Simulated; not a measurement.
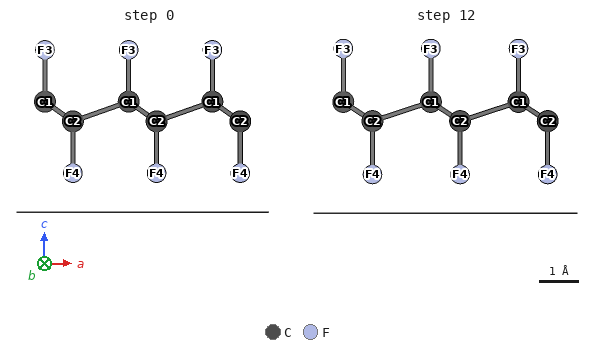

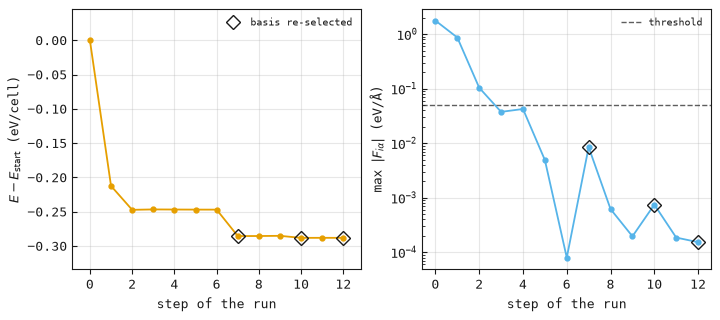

First and last geometry of a relaxation of a slab of composition CF (coarse preliminary run), with the history of the run. The picture is a ball-and-stick view of the 3 × 2 repeat of the cell, outlined in the plane, without the vacuum, seen along the b axis.

These are results of DFT PBE+D3(BJ), scalar-relativistic, plane waves, PAW, not measurements. Settings: plane-wave cutoff 420 eV; k-point mesh 9 × 9 × 1; occupations gaussian; smearing width 0.1 eV; no spin polarisation; cell and atoms relaxed; force threshold 0.05 eV/Å; at most 80 steps.

Question: What do the curves and the structures tell?

Answer: It converged. The largest moves relative to the cell and the layer's centre, 0.034 Å, are those of F3 and F4. F3 goes along the normal (+c). By element the largest moves are F 0.034 Å, C 0.007 Å. In the plane the drawn cell goes a 7.446 → 7.795 Å (+4.7 %), b 4.964 → 5.197 Å (+4.7 %). Among the contacts that change: C1–C2 1.520 → 1.579 Å, C1–F3 1.330 → 1.371 Å. Over 9 accepted moves (12 points after the start) the energy falls by 0.288 eV per cell of the calculation. The largest force component goes from 1.8 to 0.00015 eV/Å. At 3 points the geometry stayed and the basis and grid were re-selected for the new cell (energy shift of 38.5 meV per cell of the calculation at most each time). The run took of the order of 30 core-seconds on a shared host.

| step | E − E(0), meV/atom | largest force component, eV/Å | note |
| --- | --- | --- | --- |
| 0 | 0.00 | 1.7753 |  |
| 1 | -53.09 | 0.8685 |  |
| 2 | -61.80 | 0.1042 |  |
| 3 | -61.65 | 0.0376 |  |
| 4 | -61.69 | 0.0425 |  |
| 5 | -61.72 | 0.0049 |  |
| 6 | -61.73 | 0.0001 |  |
| 7 | -71.36 | 0.0085 | same geometry, new basis |
| 8 | -71.35 | 0.0006 |  |
| 9 | -71.28 | 0.0002 |  |
| 10 | -72.02 | 0.0007 | same geometry, new basis |
| 11 | -72.01 | 0.0002 |  |
| 12 | -72.02 | 0.0002 | same geometry, new basis |
